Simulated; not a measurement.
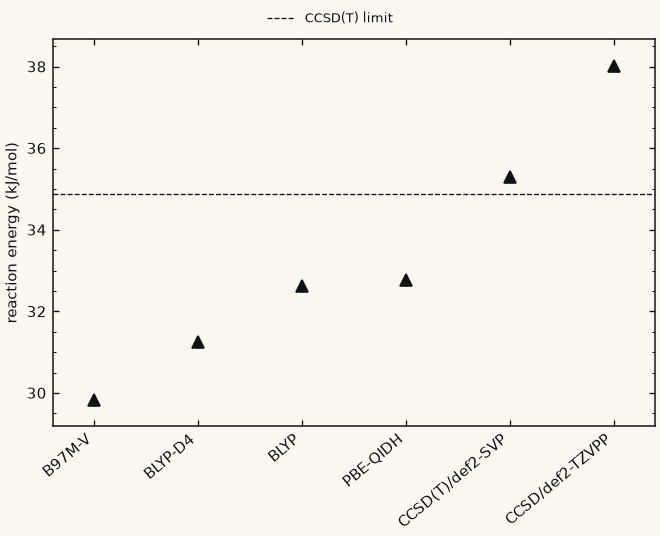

Electronic reaction energy of CH₇NSi (CN[SiH3]) + CH₄SSi (C1[SiH2]S1) → CH₆SSi₂ ([SiH3][SiH]1CS1) + CH₅N (CN) (SMILES in brackets) at several levels (functionals in def2-TZVPP unless a basis is named), isolated molecules at PBE0-D4 triple-zeta geometries, minima by their frequencies, no zero-point or thermal terms. The line is frozen-core CCSD(T) at the basis limit (MP2 extrapolated from triple and quadruple zeta, plus CCSD(T) less MP2 in a smaller set). PBE-QIDH holds a correlation term that converges slowly with the basis, so part of the distance to the limit is basis error. No dispersion term is added to BLYP and PBE-QIDH. The distance of CCSD(T)/def2-SVP and CCSD/def2-TZVPP to the limit includes basis error.

Which level comes closest to the line (CCSD(T) limit), and which misses most?

Answer. Closest CCSD(T)/def2-SVP (35.3 kJ/mol), against 34.9 kJ/mol; farthest B97M-V (29.8 kJ/mol).

Give the values.

Answer.
| level | kJ/mol | less CCSD(T) limit |
| --- | --- | --- |
| B97M-V | 29.8 | −5.0 |
| BLYP-D4 | 31.2 | −3.6 |
| BLYP | 32.6 | −2.2 |
| PBE-QIDH | 32.8 | −2.1 |
| CCSD(T)/def2-SVP | 35.3 | 0.4 |
| CCSD/def2-TZVPP | 38.0 | 3.2 |
| CCSD(T) limit | 34.9 | 0.0 |
